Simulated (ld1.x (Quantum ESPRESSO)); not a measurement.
# A PAW potential for promethium, from input to tests

Task: generate the file, and judge it by its errors in other configurations, its logarithmic derivatives, its ghosts and its cutoff.

The numbers are computed with ld1.x (Quantum ESPRESSO) 7.5 (PBEsol, scalar-relativistic, spin-unpolarised reference atom).

## (1) The design

The settings as typed:

```
element                 : promethium (Pm, Z = 61)
type                    : PAW
frozen core             : [Kr] 4d10
valence charge          : 15
reference configuration : 4f4 5s2 5p6 5d0 6s0 6p0 (charge +3)
partial waves           : 5s (bound): rcut 1.75, rcutus 1.95 bohr; 6s (bound, empty): rcut 1.75, rcutus 1.95 bohr; 5p (bound): rcut 2.05, rcutus 2.60 bohr; 6p (bound, empty): rcut 2.05, rcutus 2.60 bohr; 5d (bound, empty): rcut 2.75, rcutus 3.50 bohr; 5d channel at -0.55 Ry: rcut 2.75, rcutus 3.50 bohr; 4f (bound): rcut 1.45, rcutus 1.75 bohr; 4f channel at 1.85 Ry: rcut 1.45, rcutus 1.75 bohr
local potential         : all-electron potential smoothed inside 1.35 bohr (lloc = -1)
core correction         : Bessel-smoothed model core, default radius (core density twice the valence density)
augmentation charge     : BESSEL, radius 1.40 bohr
```

An earlier all-electron run gives the scale for the radii.

All-electron outer shells of the reference configuration (PBEsol, scalar-relativistic, ld1.x):

```csv
shell,level (eV),outermost node (bohr),outermost maximum (bohr)
4p,-267.55,0.31,0.58
4d,-153.50,0.29,0.60
5s,-69.32,0.70,1.27
5p,-49.07,0.75,1.44
4f,-31.70,–,0.62
5d,-24.25,0.85,1.89
6s,-21.47,1.65,3.01
6p,-16.49,1.91,3.54
```

## (2) Generating the potential

Contents of Pm.in:

```
 &input
   title='Pm', zed=61., rel=1, dft='PBESOL', iswitch=3,
   config='[Xe] 4f4 5d0 6s0 6p0',
   nld=4, rlderiv=3.80, eminld=-7.0, emaxld=5.0, deld=0.02
 /
 &inputp
   pseudotype=3, lpaw=.true., tm=.true., lloc=-1, rcloc=1.35,
   nlcc=.true., new_core_ps=.true.,
   which_augfun='BESSEL', rmatch_augfun=1.40,
   file_pseudopw='Pm.UPF', file_wfcaegen='ae.wfc', file_wfcncgen='nc.wfc', file_beta='beta', file_chi='chi', file_wfcusgen='us.wfc'
 /
8
5S  1  0   2.00   0.00  1.75  1.95  0.0
6S  2  0   0.00   0.00  1.75  1.95  0.0
5P  2  1   6.00   0.00  2.05  2.60  0.0
6P  3  1   0.00   0.00  2.05  2.60  0.0
5D  3  2   0.00   0.00  2.75  3.50  0.0
5D  3  2   0.00  -0.55  2.75  3.50  0.0
4F  4  3   4.00   0.00  1.45  1.75  0.0
4F  4  3   0.00   1.85  1.45  1.75  0.0
 &test
   configts(1)='4f4 5s2 5p6 5d0 6s0 6p0'
 /
```

Launch:

```sh
$ ld1.x < Pm.in > Pm.out
```

The output, Pm.out (without the banner and most projector matrices):

```text
     Program LD1 v.7.5
     --------------------------- All-electron run ----------------------------

     Pm
     scalar relativistic calculation

     atomic number is 61.00
     dft =PBESOL   lsd =0 sic =0 latt =0  beta=0.20 tr2=1.0E-14
     Exchange-correlation= PBESOL
                           (   1   4  10   8   0   0   0)
     mesh =1259 r(mesh) = 100.89962 a.u. xmin = -7.00 dx = 0.01250
     1 Ry =  13.60569312 eV, c = 137.03599908

     n l     nl                  e(Ry)          e(Ha)          e(eV)
     1 0     1S 1( 2.00)     -3310.0414     -1655.0207    -45035.4078
     2 0     2S 1( 2.00)      -540.1104      -270.0552     -7348.5762
     2 1     2P 1( 6.00)      -482.6220      -241.3110     -6566.4062
     3 0     3S 1( 2.00)      -119.6019       -59.8009     -1627.2662
     3 1     3P 1( 6.00)      -101.5542       -50.7771     -1381.7158
     4 0     4S 1( 2.00)       -25.5986       -12.7993      -348.2860
     4 1     4P 1( 6.00)       -19.6647        -9.8324      -267.5522
     3 2     3D 1(10.00)       -76.8063       -38.4031     -1045.0026
     5 0     5S 1( 2.00)        -5.0951        -2.5475       -69.3219
     5 1     5P 1( 6.00)        -3.6065        -1.8032       -49.0687
     4 2     4D 1(10.00)       -11.2824        -5.6412      -153.5044
     4 3     4F 1( 4.00)        -2.3302        -1.1651       -31.7035
     5 2     5D 1( 0.00)        -1.7827        -0.8914       -24.2555
     6 0     6S 1( 0.00)        -1.5777        -0.7888       -21.4654
     6 1     6P 1( 0.00)        -1.2122        -0.6061       -16.4933

     final scf error:  3.4E-15 reached in  24 iterations

     Etot =  -20031.005277 Ry,  -10015.502639 Ha, -272535.710750 eV

     Ekin =   21365.388461 Ry,   10682.694230 Ha,  290690.918852 eV
     Encl =  -48585.037820 Ry,  -24292.518910 Ha, -661033.114944 eV
     Eh   =    7636.760926 Ry,    3818.380463 Ha,  103903.425615 eV
     Exc  =    -448.116845 Ry,    -224.058422 Ha,   -6096.940273 eV

     normalization and overlap integrals

     s(1S/1S) =  1.000000  <r> =   0.0232  <r2> =    0.0007  r(max) =   0.0148
     s(2S/2S) =  1.000000  <r> =   0.0990  <r2> =    0.0116  r(max) =   0.0843
     s(2P/2P) =  1.000000  <r> =   0.0871  <r2> =    0.0093  r(max) =   0.0673
     s(3S/3S) =  1.000000  <r> =   0.2607  <r2> =    0.0776  r(max) =   0.2379
     s(3P/3P) =  1.000000  <r> =   0.2589  <r2> =    0.0777  r(max) =   0.2350
     s(4S/4S) =  1.000000  <r> =   0.5922  <r2> =    0.3956  r(max) =   0.5497
     s(4P/4P) =  1.000000  <r> =   0.6266  <r2> =    0.4464  r(max) =   0.5779
     s(3D/3D) =  1.000000  <r> =   0.2363  <r2> =    0.0657  r(max) =   0.1924
     s(5S/5S) =  1.000000  <r> =   1.4047  <r2> =    2.2124  r(max) =   1.2701
     s(5P/5P) =  1.000000  <r> =   1.6114  <r2> =    2.9270  r(max) =   1.4393
     s(4D/4D) =  1.000000  <r> =   0.6850  <r2> =    0.5442  r(max) =   0.6000
     s(4F/4F) =  1.000000  <r> =   0.9367  <r2> =    1.1278  r(max) =   0.6229
     s(5D/5D) =  1.000000  <r> =   2.2271  <r2> =    5.6728  r(max) =   1.8948
     s(6S/6S) =  1.000000  <r> =   3.2290  <r2> =   11.5973  r(max) =   3.0091
     s(6P/6P) =  1.000000  <r> =   3.7888  <r2> =   15.9929  r(max) =   3.5400

     ------------------------ End of All-electron run ------------------------

     --------------------- Generating PAW atomic setup --------------------

      Generating local potential from pseudized AE potential:
      Matching radius rcloc =   1.3500

      Local pseudo, rcloc= 1.335 Estimated cut-off energy=    13.36 Ry

      Computing core charge for nlcc:

       r > 0.95 : true rho core
      Core charge pseudized with two Bessel functions
      Integrated core pseudo-charge :  24.18
      Wfc-us  5S rcutus= 1.943  Estimated cut-off energy=    14.07 Ry
      Wfc-us  6S rcutus= 1.943  Estimated cut-off energy=    27.08 Ry
      Wfc-us  5P rcutus= 2.622  Estimated cut-off energy=    12.62 Ry
      Wfc-us  6P rcutus= 2.622  Estimated cut-off energy=    23.70 Ry
      Wfc-us  5D rcutus= 3.540  Estimated cut-off energy=     9.71 Ry
      Wfc-us  5D rcutus= 3.540  Estimated cut-off energy=     8.04 Ry
      Wfc-us  4F rcutus= 1.758  Estimated cut-off energy=    52.05 Ry
      Wfc-us  4F rcutus= 1.758  Estimated cut-off energy=    47.83 Ry

     Required augmentation: BESSEL   radius:    1.400000
     Suggested rho cutoff for augmentation:  78.46 Ry

     Estimated PAW energy = -558.656402 Ryd

     The PAW screened D coefficients
    18.66718     8.45046     0.00000     0.00000     0.00000     0.00000
     0.00000     0.00000
     8.45046     3.92036     0.00000     0.00000     0.00000     0.00000
     0.00000     0.00000
     0.00000     0.00000     1.64102     3.80635     0.00000     0.00000
     0.00000     0.00000
     0.00000     0.00000     3.80635     4.35832     0.00000     0.00000
     0.00000     0.00000
     0.00000     0.00000     0.00000     0.00000    -0.58130    -0.40001
     0.00000     0.00000
     0.00000     0.00000     0.00000     0.00000    -0.40001    -0.02403
     0.00000     0.00000
     0.00000     0.00000     0.00000     0.00000     0.00000     0.00000
    -2.49071    -0.12750
     0.00000     0.00000     0.00000     0.00000     0.00000     0.00000
    -0.12750     0.51082

     The PAW descreened D coefficients (US)
     0.32164     0.40788     0.00000     0.00000     0.00000     0.00000
     0.00000     0.00000
     0.40788     0.24711     0.00000     0.00000     0.00000     0.00000
     0.00000     0.00000
     0.00000     0.00000     3.53283    -3.42169     0.00000     0.00000
     0.00000     0.00000
     0.00000     0.00000    -3.42169    -5.89084     0.00000     0.00000
     0.00000     0.00000
     0.00000     0.00000     0.00000     0.00000     8.32815     6.58273
     0.00000     0.00000
     0.00000     0.00000     0.00000     0.00000     6.58273     3.45280
     0.00000     0.00000
     0.00000     0.00000     0.00000     0.00000     0.00000     0.00000
    12.08371     5.74391
     0.00000     0.00000     0.00000     0.00000     0.00000     0.00000
     5.74391     2.28376

     ------------------- End of pseudopotential generation -------------------

     [... the all-electron block is printed once more ...]


     Computing logarithmic derivative in   3.79201
     Computing logarithmic derivative in   3.79201
     Computing the partial wave expansion
     R is outside the sphere for l=    0 j= 0.00
     R is outside the sphere for l=    0 j= 0.00
     R is outside the sphere for l=    1 j= 0.00
     R is outside the sphere for l=    1 j= 0.00
     R is outside the sphere for l=    2 j= 0.00
     R is outside the sphere for l=    2 j= 0.00
     R is outside the sphere for l=    3 j= 0.00
     R is outside the sphere for l=    3 j= 0.00

     ---------------------- Testing the pseudopotential ----------------------

     Pm
     scalar relativistic calculation

     atomic number is 61.00   valence charge is 15.00
     dft = SLA  PW   PSX  PSC   lsd =0 sic =0 latt =0  beta=0.20 tr2=1.0E-14
     mesh =1259 r(mesh) = 100.89962 xmin = -7.00 dx = 0.01250

     n l     nl             e AE (Ry)        e PS (Ry)    De AE-PS (Ry)
     4 3     4F   1( 4.00)       -2.33017       -2.33017        0.00000
     1 0     5S   1( 2.00)       -5.09507       -5.09507       -0.00000
     2 1     5P   1( 6.00)       -3.60648       -3.60648       -0.00000
     3 2     5D   1( 0.00)       -1.78275       -1.78275       -0.00000
     2 0     6S   1( 0.00)       -1.57768       -1.57767       -0.00001
     3 1     6P   1( 0.00)       -1.21223       -1.21223       -0.00000

     eps = 7.3E-16  iter = 12

     Etot =  -20031.005277 Ry,  -10015.502639 Ha, -272535.710750 eV
     Etotps =  -558.656404 Ry,    -279.328202 Ha,   -7600.907593 eV

     Ekin =     257.239272 Ry,     128.619636 Ha,    3499.918595 eV
     Encl =    -464.014732 Ry,    -232.007366 Ha,   -6313.242044 eV
     Ehrt =      96.235905 Ry,      48.117953 Ha,    1309.356198 eV
     Ecxc =    -448.116850 Ry,    -224.058425 Ha,   -6096.940341 eV
     (Ecc =     -78.309553 Ry,     -39.154777 Ha,   -1065.455749 eV)

     ---------------------- End of pseudopotential test ----------------------
```

It took 2.2 s on 1 thread of Intel Xeon 6975P-C, shared host. This counts the later configuration tests of the new file too.

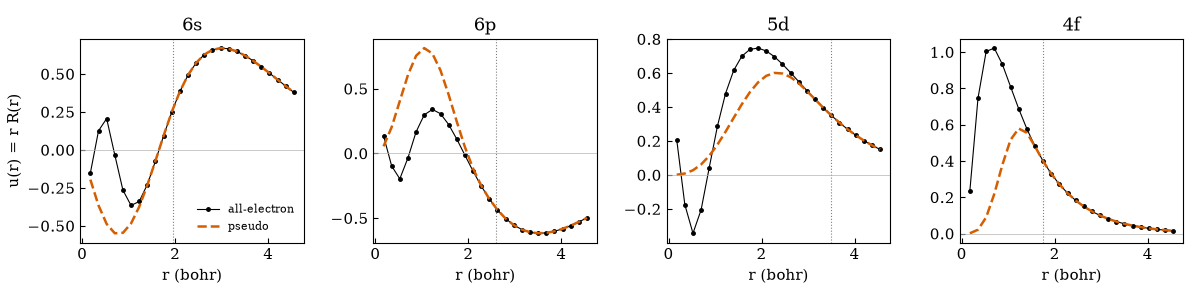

All-electron and pseudo partial waves (6s, 6p, 5d, 4f), with the matching radii dotted. The curves join 26 sampled radii, too few to resolve the innermost nodes.

## (3) Testing the new file in other configurations

Contents of Pm.test.in:

```
 &input
   title='Pm', zed=61., rel=1, dft='PBESOL', iswitch=2,
   config='[Xe] 4f4 5d0 6s0 6p0'
 /
 &test
   file_pseudo='Pm.UPF', nconf=8,
   configts(1)='4f4 5s2 5p6 5d0 6s0 6p0',
   configts(2)='4f5 5s2 5p6 5d0 6s2 6p0',
   configts(3)='4f5 5s2 5p6 5d0 6s1 6p0',
   configts(4)='4f5 5s2 5p6 5d0 6s0 6p0',
   configts(5)='4f5 5s2 5p6 5d0.5 6s1.5 6p0',
   configts(6)='4f5 5s2 5p6 5d0 6s0 6p2',
   configts(7)='4f6 5s2 5p6 5d0 6s0 6p0',
   configts(8)='4f4 5s2 5p6 5d1 6s2 6p0'
 /
```

Launch:

```sh
$ ld1.x < Pm.test.in > Pm.test.out
```

Pm.test.out, the pseudopotential blocks:

```text
     ---------------------- Testing the pseudopotential ----------------------

     Pm
     scalar relativistic calculation

     atomic number is 61.00   valence charge is 15.00
     dft =SLA  PW   PSX  PSC   lsd =0 sic =0 latt =0  beta=0.20 tr2=1.0E-14
     mesh =1259 r(mesh) = 100.89962 xmin = -7.00 dx = 0.01250

     n l     nl             e AE (Ry)        e PS (Ry)    De AE-PS (Ry)
     4 3     4F   1( 4.00)       -2.33017       -2.33017        0.00000
     1 0     5S   1( 2.00)       -5.09507       -5.09507       -0.00000
     2 1     5P   1( 6.00)       -3.60648       -3.60648       -0.00000
     3 2     5D   1( 0.00)       -1.78275       -1.78275        0.00000
     2 0     6S   1( 0.00)       -1.57768       -1.57767       -0.00001
     3 1     6P   1( 0.00)       -1.21223       -1.21223       -0.00000

     eps = 8.8E-15  iter =  7

     Etot =  -20031.005277 Ry,  -10015.502639 Ha, -272535.710750 eV
     Etotps =  -558.656405 Ry,    -279.328202 Ha,   -7600.907606 eV

     Ekin =     257.239275 Ry,     128.619638 Ha,    3499.918640 eV
     Encl =    -464.014736 Ry,    -232.007368 Ha,   -6313.242104 eV
     Ehrt =      96.235906 Ry,      48.117953 Ha,    1309.356203 eV
     Ecxc =    -448.116850 Ry,    -224.058425 Ha,   -6096.940344 eV
     (Ecc =     -78.309553 Ry,     -39.154777 Ha,   -1065.455749 eV)

     ---------------------- End of pseudopotential test ----------------------
```

7 tests gave no usable energy difference (4f5 5s2 5p6 5d0 6s2 6p0; 4f5 5s2 5p6 5d0 6s1 6p0; 4f5 5s2 5p6 5d0 6s0 6p0; 4f5 5s2 5p6 5d0.5 6s1.5 6p0; others); the test run stopped with "negative rho".

## (4) Logarithmic derivatives

Taken from the files of the generation run. The phase is arctan(r·u′/u) with u = r·R, unwrapped, with energies in Ry. A pole is an energy at which the radial function vanishes at the test radius. The pseudo phase is shifted by a multiple of π to meet the all-electron one at the reference energy. Levels narrower than the energy grid can be missing from the poles. Where the grid stepped over a known ghost or core level, its pole and its step of π were put in at the level's energy. Left out: p, where the overlap operator is not positive , so their phases aren't trusted. The last column is the largest difference on the grid between −1 and +1 Ry.

| channel | radius (bohr) | reference (Ry) | poles AE | poles PS | window around the reference with phases within 0.05 rad (Ry) | largest difference near zero (rad) |
| --- | --- | --- | --- | --- | --- | --- |
| s | 3.79 | -1.58 | -5.09, -0.82, 3.64 | -5.36, -5.09, -0.82, 3.60 | above -5.4 | 0.001 |
| d | 3.79 | -1.78 | -1.63, 1.50 | -1.63, 0.89, 3.41 | below -0.1 | 0.086 |
| f | 3.79 | -2.33 | -2.33, 0.35, 3.75 | -2.33, 0.35, 3.74 | the whole range | 0.005 |

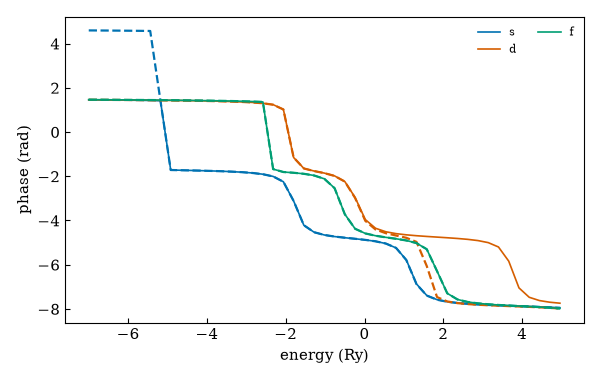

Phases by channel: all-electron solid, pseudo dashed.

## (5) Cutoff and ghost test in a Bessel basis

A separate test, outside the generator: the pseudo-atom's Hamiltonian at the reference potential is diagonalised in spherical Bessel functions j_l(qr) that vanish at 20 bohr, with q² up to the cutoff.

No cutoffs are read. The overlap operator is not positive in p (lowest eigenvalue -0.242), so the test is not defined there. Ghost test: ghost state, bound below the all-electron valence or empty levels of the same l: s at -73.0 eV (p not tested).

## (6) What came out

| quantity | value |
| --- | --- |
| cutoffs | not determined |
| bound ghosts | s at -72.96 eV |
| configuration tests | no usable energy difference |
| largest phase difference near zero energy, channels read | 0.086 rad |
| lowest eigenvalue of the overlap (Bessel basis) | -0.242 (p) |

What this shows: A bound ghost (s) makes it unfit for use: electrons can fall into a state that the atom doesn't have. The overlap operator is not positive definite in p, so a plane-wave run would break down once the basis is large enough. The test run broke off, so later configurations gave nothing; no test gave an energy difference. No cutoffs are read. Of the channels read, d scatters worst near zero energy, by up to 0.09 rad.
